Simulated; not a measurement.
**Geometry relaxation, with input and output: CH4AlFS (part 2 of 2)**

Continued. System: CH4AlFS. Method: RKS PBE0-D4/def2-TZVP.

Geometry of the input (Å):
```
Al -1.1360  0.2207  -0.2514
C  -0.3612  -0.7510  -1.7316
F  -1.9121  -0.5617  0.9838
S  -1.2901  2.3990  -0.2398
H  0.4658  -0.1972  -2.1831
H  0.0088  -1.7303  -1.4190
H  -1.1082  -0.9161  -2.5141
H  -1.9553  2.4065  0.9287
```

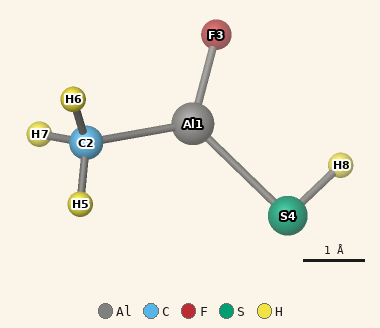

The geometry at step 18 of the log (ball-and-stick view, seen at a tilt; atoms are numbered from 1 in the order of the input).

Trajectory as extended XYZ, continued:
```
8
Properties=species:S:1:pos:R:3:forces:R:3 step=7 energy=-21246.62566
Al   -1.1877    0.2279   -0.2849    0.0100   0.0018  -0.0037
C    -0.3663   -0.7510   -1.7337    0.0049  -0.0026  -0.0102
F    -1.8942   -0.5632    0.9813   -0.0118   0.0027   0.0072
S    -1.2599    2.4031   -0.2177   -0.0078  -0.0060   0.0040
H     0.4542   -0.1870   -2.1841   -0.0030   0.0012  -0.0001
H     0.0192   -1.7164   -1.3972   -0.0014   0.0061   0.0020
H    -1.0979   -0.9479   -2.5236    0.0017  -0.0029   0.0021
H    -1.9556    2.4044    0.9333    0.0074  -0.0003  -0.0013
8
Properties=species:S:1:pos:R:3:forces:R:3 step=8 energy=-21246.62594
Al   -1.1918    0.2294   -0.2883    0.0100   0.0050  -0.0013
C    -0.3658   -0.7501   -1.7339    0.0202  -0.0211  -0.0280
F    -1.9231   -0.5659    0.9612   -0.0131   0.0082   0.0063
S    -1.2361    2.4052   -0.2021   -0.0174  -0.0145   0.0148
H     0.4338   -0.1734   -2.2067   -0.0210  -0.0100   0.0096
H     0.0500   -1.6997   -1.3856   -0.0133   0.0309  -0.0085
H    -1.1041   -0.9820   -2.5089    0.0181   0.0028   0.0194
H    -1.9511    2.4063    0.9377    0.0164  -0.0012  -0.0123
8
Properties=species:S:1:pos:R:3:forces:R:3 step=9 energy=-21246.62602
Al   -1.1994    0.2314   -0.2946   -0.0124   0.0017   0.0176
C    -0.3644   -0.7486   -1.7344    0.0392  -0.0742  -0.0775
F    -1.9736   -0.5668    0.9284    0.0057   0.0258  -0.0164
S    -1.2045    2.4072   -0.1809   -0.0261  -0.0276   0.0336
H     0.4005   -0.1517   -2.2424   -0.0672  -0.0514   0.0393
H     0.1006   -1.6711   -1.3672   -0.0470   0.0992  -0.0445
H    -1.1115   -1.0379   -2.4851    0.0818   0.0280   0.0785
H    -1.9358    2.4073    0.9495    0.0261  -0.0015  -0.0305
8
Properties=species:S:1:pos:R:3:forces:R:3 step=10 energy=-21246.62657
Al   -1.2003    0.2307   -0.2952   -0.0078   0.0023   0.0085
C    -0.3639   -0.7492   -1.7346    0.0179  -0.0341  -0.0319
F    -1.9717   -0.5636    0.9312    0.0009   0.0100  -0.0054
S    -1.2125    2.4056   -0.1853   -0.0125  -0.0088   0.0209
H     0.4028   -0.1542   -2.2384   -0.0262  -0.0160   0.0152
H     0.0967   -1.6722   -1.3696   -0.0180   0.0411  -0.0169
H    -1.1079   -1.0336   -2.4870    0.0300   0.0096   0.0311
H    -1.9313    2.4064    0.9524    0.0158  -0.0041  -0.0216
8
Properties=species:S:1:pos:R:3:forces:R:3 step=11 energy=-21246.62691
Al   -1.2079    0.2308   -0.3003    0.0049  -0.0021   0.0208
C    -0.3633   -0.7491   -1.7351   -0.0026  -0.0173  -0.0106
F    -1.9936   -0.5605    0.9192   -0.0002   0.0051  -0.0125
S    -1.2003    2.4043   -0.1771   -0.0042   0.0017   0.0034
H     0.3867   -0.1452   -2.2515   -0.0076  -0.0004   0.0041
H     0.1184   -1.6576   -1.3635   -0.0059   0.0165  -0.0042
H    -1.1069   -1.0580   -2.4768    0.0102   0.0014   0.0077
H    -1.9213    2.4052    0.9585    0.0054  -0.0049  -0.0087
8
Properties=species:S:1:pos:R:3:forces:R:3 step=12 energy=-21246.62672 accepted=F
Al   -1.2164    0.2310   -0.3051   -0.0759  -0.0288   0.0303
C    -0.3604   -0.7479   -1.7345    0.0105  -0.0606  -0.0348
F    -2.0831   -0.5519    0.8680    0.0654   0.0362  -0.0609
S    -1.1547    2.4017   -0.1507    0.0313  -0.0112  -0.0117
H     0.3251   -0.1115   -2.3030   -0.0445  -0.0596   0.0366
H     0.2003   -1.6053   -1.3447   -0.0390   0.0787  -0.0486
H    -1.1106   -1.1428   -2.4313    0.0771   0.0365   0.0643
H    -1.8884    2.3966    0.9748   -0.0249   0.0089   0.0248
8
Properties=species:S:1:pos:R:3:forces:R:3 step=13 energy=-21246.62732
Al   -1.2139    0.2313   -0.3040   -0.0117  -0.0109   0.0271
C    -0.3626   -0.7487   -1.7350   -0.0014  -0.0221  -0.0163
F    -2.0362   -0.5573    0.8940    0.0158   0.0155  -0.0292
S    -1.1715    2.4033   -0.1599    0.0020  -0.0056  -0.0026
H     0.3547   -0.1278   -2.2780   -0.0166  -0.0166   0.0100
H     0.1601   -1.6307   -1.3535   -0.0126   0.0296  -0.0132
H    -1.1091   -1.1023   -2.4543    0.0265   0.0094   0.0213
H    -1.9095    2.4021    0.9641   -0.0020   0.0009   0.0029
8
Properties=species:S:1:pos:R:3:forces:R:3 step=14 energy=-21246.62737
Al   -1.2226    0.2311   -0.3095   -0.0332  -0.0207   0.0434
C    -0.3615   -0.7484   -1.7353   -0.0013  -0.0456  -0.0306
F    -2.0858   -0.5520    0.8648    0.0388   0.0251  -0.0522
S    -1.1429    2.4003   -0.1418    0.0170  -0.0067  -0.0175
H     0.3177   -0.1095   -2.3075   -0.0342  -0.0464   0.0255
H     0.2074   -1.5984   -1.3428   -0.0342   0.0639  -0.0346
H    -1.1086   -1.1531   -2.4286    0.0631   0.0280   0.0469
H    -1.8919    2.3999    0.9740   -0.0160   0.0025   0.0190
8
Properties=species:S:1:pos:R:3:forces:R:3 step=15 energy=-21246.62766
Al   -1.2214    0.2314   -0.3087   -0.0178  -0.0140   0.0303
C    -0.3623   -0.7485   -1.7352   -0.0043  -0.0195  -0.0148
F    -2.0780   -0.5539    0.8676    0.0220   0.0163  -0.0342
S    -1.1435    2.4006   -0.1416    0.0067  -0.0036  -0.0085
H     0.3213   -0.1132   -2.3044   -0.0149  -0.0207   0.0106
H     0.2011   -1.6013   -1.3446   -0.0145   0.0296  -0.0143
H    -1.1081   -1.1471   -2.4312    0.0289   0.0118   0.0226
H    -1.8972    2.4019    0.9716   -0.0061   0.0002   0.0083
8
Properties=species:S:1:pos:R:3:forces:R:3 step=16 energy=-21246.62785
Al   -1.2228    0.2327   -0.3099    0.0029  -0.0012  -0.0045
C    -0.3628   -0.7480   -1.7351   -0.0005  -0.0007   0.0013
F    -2.0869   -0.5542    0.8576   -0.0022  -0.0012   0.0007
S    -1.1355    2.4006   -0.1354    0.0005   0.0011   0.0010
H     0.3125   -0.1127   -2.3125   -0.0004   0.0008  -0.0008
H     0.2102   -1.5919   -1.3416   -0.0001   0.0020   0.0004
H    -1.1072   -1.1588   -2.4237   -0.0002  -0.0011   0.0015
H    -1.8956    2.4021    0.9740    0.0001   0.0003   0.0005
8
Properties=species:S:1:pos:R:3:forces:R:3 step=17 energy=-21246.62795
Al   -1.2295    0.2341   -0.3152    0.0230   0.0034  -0.0004
C    -0.3631   -0.7477   -1.7354   -0.0026  -0.0025  -0.0092
F    -2.1063   -0.5529    0.8420   -0.0146  -0.0051   0.0071
S    -1.1199    2.3998   -0.1236   -0.0069   0.0004   0.0017
H     0.2948   -0.1076   -2.3277   -0.0038  -0.0014   0.0019
H     0.2306   -1.5742   -1.3350   -0.0044   0.0062   0.0001
H    -1.1051   -1.1840   -2.4111    0.0051   0.0002   0.0032
H    -1.8896    2.4024    0.9794    0.0042  -0.0012  -0.0043
8
Properties=species:S:1:pos:R:3:forces:R:3 step=18 energy=-21246.62690 accepted=F
Al   -1.2378    0.2375   -0.3232   -0.0249   0.0119   0.0086
C    -0.3627   -0.7469   -1.7358    0.0462  -0.1037  -0.0994
F    -2.1790   -0.5474    0.7856    0.0130   0.0184  -0.0055
S    -1.0730    2.3975   -0.0881   -0.0201  -0.0313   0.0272
H     0.2351   -0.0914   -2.3795   -0.0671  -0.0905   0.0731
H     0.2999   -1.5176   -1.3183   -0.0939   0.1145  -0.0761
H    -1.1013   -1.2641   -2.3645    0.1263   0.0835   0.1005
H    -1.8694    2.4023    0.9972    0.0206  -0.0028  -0.0285
8
Properties=species:S:1:pos:R:3:forces:R:3 step=19 energy=-21246.62007 accepted=F
Al   -1.1894    0.2312   -0.2920   -0.3061  -0.0002  -0.0492
C    -0.3595   -0.7481   -1.7347    0.0680   0.0073   0.0607
F    -2.1360   -0.5476    0.8232    0.1528   0.0511  -0.0409
S    -1.1357    2.4036   -0.1330    0.0767  -0.0362   0.0257
H     0.2877   -0.1076   -2.3373    0.0186  -0.0053  -0.0044
H     0.2394   -1.5731   -1.3417    0.0396  -0.0348  -0.0304
H    -1.1130   -1.1849   -2.3962   -0.0280   0.0138   0.0288
H    -1.8816    2.3963    0.9851   -0.0215   0.0043   0.0097
8
Properties=species:S:1:pos:R:3:forces:R:3 step=20 energy=-21246.62804
Al   -1.2283    0.2339   -0.3145   -0.0004   0.0000   0.0003
C    -0.3628   -0.7476   -1.7354    0.0004  -0.0006  -0.0005
F    -2.1162   -0.5515    0.8362   -0.0004   0.0007  -0.0012
S    -1.1155    2.3992   -0.1208    0.0003  -0.0004   0.0005
H     0.2879   -0.1055   -2.3332   -0.0009   0.0002  -0.0002
H     0.2385   -1.5681   -1.3344    0.0005   0.0009  -0.0001
H    -1.1049   -1.1920   -2.4052    0.0002  -0.0007   0.0010
H    -1.8869    2.4013    0.9807    0.0003  -0.0001   0.0001
8
Properties=species:S:1:pos:R:3:forces:R:3 step=21 energy=-21246.62811
Al   -1.2305    0.2345   -0.3164   -0.0116  -0.0013   0.0039
C    -0.3626   -0.7474   -1.7356    0.0032  -0.0044  -0.0008
F    -2.1343   -0.5495    0.8233    0.0072   0.0052  -0.0066
S    -1.1037    2.3981   -0.1123    0.0014  -0.0027   0.0016
H     0.2730   -0.1014   -2.3454   -0.0026  -0.0028   0.0017
H     0.2554   -1.5539   -1.3310   -0.0013   0.0038  -0.0033
H    -1.1035   -1.2112   -2.3936    0.0035   0.0019   0.0035
H    -1.8820    2.4006    0.9844    0.0002   0.0002   0.0000
8
Properties=species:S:1:pos:R:3:forces:R:3 step=22 energy=-21246.62812
Al   -1.2361    0.2358   -0.3211   -0.0196  -0.0018   0.0157
C    -0.3625   -0.7471   -1.7359    0.0098  -0.0271  -0.0195
F    -2.1641   -0.5463    0.8012    0.0160   0.0141  -0.0164
S    -1.0831    2.3963   -0.0971   -0.0037  -0.0114   0.0056
H     0.2474   -0.0949   -2.3663   -0.0164  -0.0222   0.0159
H     0.2840   -1.5291   -1.3245   -0.0210   0.0288  -0.0193
H    -1.1004   -1.2446   -2.3741    0.0310   0.0192   0.0227
H    -1.8734    2.3996    0.9913    0.0039   0.0004  -0.0048
8
Properties=species:S:1:pos:R:3:forces:R:3 step=23 energy=-21246.62818
Al   -1.2350    0.2354   -0.3200   -0.0081   0.0011   0.0064
C    -0.3626   -0.7473   -1.7358    0.0038  -0.0114  -0.0084
F    -2.1546   -0.5470    0.8081    0.0060   0.0056  -0.0064
S    -1.0896    2.3968   -0.1018   -0.0016  -0.0061   0.0028
H     0.2553   -0.0971   -2.3596   -0.0069  -0.0090   0.0064
H     0.2750   -1.5366   -1.3266   -0.0081   0.0124  -0.0079
H    -1.1009   -1.2343   -2.3803    0.0129   0.0076   0.0097
H    -1.8758    2.4000    0.9894    0.0021  -0.0001  -0.0026
8
Properties=species:S:1:pos:R:3:forces:R:3 step=24 energy=-21246.62820
Al   -1.2360    0.2356   -0.3206   -0.0048   0.0014   0.0029
C    -0.3626   -0.7473   -1.7357    0.0010  -0.0050  -0.0032
F    -2.1584   -0.5462    0.8055    0.0034   0.0029  -0.0034
S    -1.0873    2.3963   -0.1001   -0.0002  -0.0042   0.0013
H     0.2519   -0.0966   -2.3620   -0.0027  -0.0035   0.0026
H     0.2784   -1.5332   -1.3261   -0.0026   0.0052  -0.0032
H    -1.0999   -1.2383   -2.3778    0.0052   0.0030   0.0040
H    -1.8743    2.3995    0.9904    0.0007   0.0002  -0.0009
8
Properties=species:S:1:pos:R:3:forces:R:3 step=25 energy=-21246.62823
Al   -1.2390    0.2359   -0.3227   -0.0012  -0.0003   0.0023
C    -0.3627   -0.7473   -1.7359   -0.0012  -0.0004  -0.0001
F    -2.1707   -0.5440    0.7967    0.0012   0.0007  -0.0021
S    -1.0788    2.3947   -0.0939    0.0012  -0.0004  -0.0015
H     0.2408   -0.0943   -2.3700    0.0000  -0.0002   0.0001
H     0.2901   -1.5221   -1.3241    0.0003   0.0008   0.0000
H    -1.0974   -1.2520   -2.3699    0.0005   0.0001   0.0002
H    -1.8704    2.3990    0.9932   -0.0008  -0.0002   0.0011
8
Properties=species:S:1:pos:R:3:forces:R:3 step=26 energy=-21246.62821 accepted=F
Al   -1.2418    0.2361   -0.3242   -0.0133  -0.0006  -0.0106
C    -0.3629   -0.7472   -1.7357    0.0072  -0.0064   0.0004
F    -2.1969   -0.5401    0.7781    0.0063   0.0008   0.0015
S    -1.0624    2.3919   -0.0827    0.0044  -0.0006   0.0018
H     0.2183   -0.0895   -2.3862   -0.0029  -0.0050   0.0043
H     0.3136   -1.5005   -1.3211   -0.0046   0.0055  -0.0060
H    -1.0934   -1.2784   -2.3528    0.0050   0.0050   0.0064
H    -1.8625    2.3974    0.9980   -0.0020   0.0014   0.0022
8
Properties=species:S:1:pos:R:3:forces:R:3 step=27 energy=-21246.62824
Al   -1.2427    0.2364   -0.3251    0.0056  -0.0014   0.0046
C    -0.3630   -0.7472   -1.7359   -0.0016  -0.0032  -0.0038
F    -2.1826   -0.5425    0.7882   -0.0009   0.0016  -0.0028
S    -1.0699    2.3933   -0.0879   -0.0020  -0.0011  -0.0010
H     0.2299   -0.0918   -2.3779   -0.0021  -0.0025   0.0017
H     0.3014   -1.5109   -1.3216   -0.0034   0.0041  -0.0014
H    -1.0949   -1.2657   -2.3621    0.0045   0.0019   0.0020
H    -1.8662    2.3983    0.9957   -0.0001   0.0007   0.0007
8
Properties=species:S:1:pos:R:3:forces:R:3 step=28 energy=-21246.62824
Al   -1.2431    0.2364   -0.3255   -0.0009  -0.0005  -0.0001
C    -0.3630   -0.7473   -1.7360    0.0008  -0.0010  -0.0008
F    -2.1912   -0.5409    0.7818    0.0002  -0.0005   0.0000
S    -1.0649    2.3923   -0.0839    0.0014   0.0011  -0.0013
H     0.2224   -0.0907   -2.3833   -0.0008  -0.0016   0.0009
H     0.3091   -1.5039   -1.3210   -0.0017   0.0020  -0.0010
H    -1.0935   -1.2743   -2.3564    0.0017   0.0014   0.0016
H    -1.8640    2.3984    0.9977   -0.0007  -0.0008   0.0008
```

Key numbers:

```json
{"quantity": "outcome", "value": "converged"}
{"quantity": "total energy", "value": "−21246.6283 eV"}
{"quantity": "mean-field energy", "value": "−21246.5062 eV"}
{"quantity": "dispersion energy", "value": "−0.1221 eV"}
{"quantity": "SCF solution under orbital rotations", "value": "stable"}
{"quantity": "largest force (length of the vector) at the end", "value": "0.003 eV/Å"}
{"quantity": "dipole moment", "value": "1.14 D"}
{"quantity": "hardware", "value": "8 threads of Arm Neoverse V2, 23 GiB of memory available, shared host"}
{"quantity": "wall time", "value": "26 s (CPU time 2.9 min)"}
{"quantity": "peak memory", "value": "0.66 GiB"}
```
